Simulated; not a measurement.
# 2H-WSSe monolayer: electron bands

2H-WSSe monolayer; a = 3.221 Å in the plane. The plot shows bands computed with PBE (a plane-wave cutoff of 420 eV and 18 × 18 × 1 k-points). Zero is the top of the valence band.

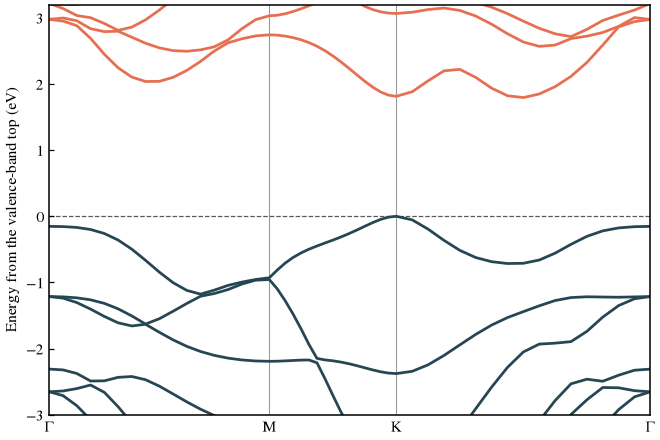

**Where on the path is the highest filled state?** At K.

**Where is the bottom of the conduction band?** Between Γ and K (about 50 % of the way from Γ).

**Is the gap on this path direct, and how large is it?** Indirect, 1.79 eV; the smallest vertical gap is 1.81 eV.

PBE as a rule gives too small a gap, so the measured one is probably larger. Spin–orbit coupling is left out.

Cost of the run (SCF, bands and DOS, PBE-D3(BJ), WSeS, 3 atoms, k-mesh 18×18×1, cutoff 420 eV): 17 s of wall time on 2 threads of Arm Neoverse V1, shared host.
